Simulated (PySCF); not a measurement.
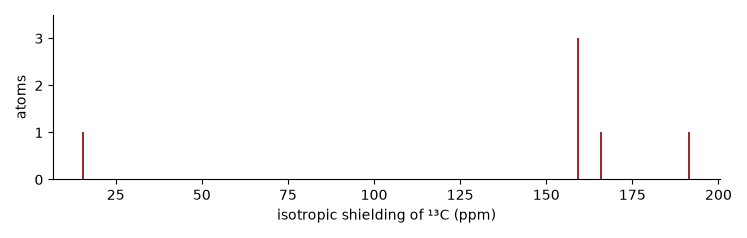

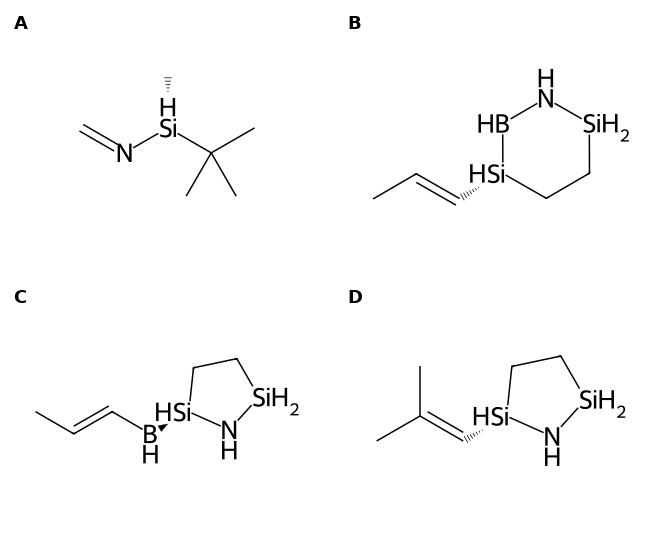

The sticks are computed shieldings of one of the molecules, for one fixed geometry (GFN2-xTB) with near-equal lines merged to their mean. Low shielding means a high chemical shift. Method: GIAO PBE0/pcSseg-1 NMR shielding, non-relativistic, gas phase (PySCF 2.14.0).

Match the spectrum to a structure.

A, `C=N[Si@H](C)C(C)(C)C`. Its 6 C atoms give lines at 15.6, 159.2 (3 atoms), 166.0, 191.5 ppm.

The geometry is semi-empirical. Around B, Si such bond lengths and angles can be off by a tenth of an ångström or more and by several degrees, and values that hang on the shape move with them.

Cost: 4 timed runs behind this (PBE0/pcSseg-1 NMR shielding; inputs of 23 to 24 atoms) needed 45 to 67 s of wall time each, on one thread of Arm Neoverse V2. The hosts were shared with other jobs, which can slow a run.
